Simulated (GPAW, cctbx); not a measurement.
# Spherical atoms fitted to a bonded crystal: ZnF₂

ZnF₂ (space group P4₂/mnm, No. 136), with a = 4.784 Å and c = 3.150 Å. X-ray intensities were simulated from a PBE density from GPAW (a 550 eV cutoff and 4 × 4 × 6 k-points), with known thermal motion and noise (60,000 counts for the strongest reflection, and 0.5 % on top), and then refined in cctbx with spherical atoms, as is usual. The goodness of fit tells how far the misfit exceeds the noise, for three ranges of the data; d is the spacing of the reflecting planes.

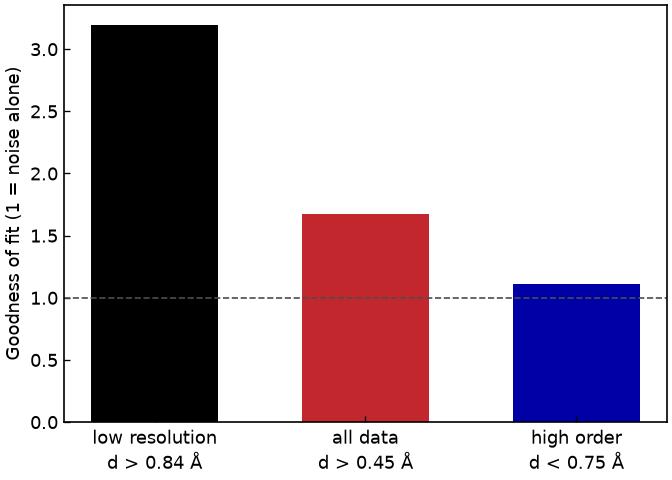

With the low-resolution data alone the goodness of fit is 3.2, with the high-order data 1.1. The shared and shifted outer electrons show at low angles; at high angles the cores do nearly all of the scattering, and they stay spherical. In all three fits the displacement parameters stay within 5 % or three standard uncertainties of the true ones.

What the underlying runs cost (ZnF2), on shared hosts:

| program | run | level | atoms | k-mesh | cutoff | hardware | runs | wall time |
| --- | --- | --- | --- | --- | --- | --- | --- | --- |
| GPAW | SCF and density | PBE | 6 | 6×4×4 | 550 eV | 4 MPI ranks of Intel Xeon 6975P-C (Granite Rapids) | 1 | 12 s |
| cctbx | simulated reflections | – | – | – | – | 1 thread of Intel Xeon 6975P-C (Granite Rapids) | 1 | 0.33 s |
| cctbx | refinement | – | – | – | – | 1 thread of Intel Xeon 6975P-C (Granite Rapids) | 3 | 0.33 to 0.58 s each |

Each time is that of one step. Some steps read the files of earlier runs, which need not all be listed here.
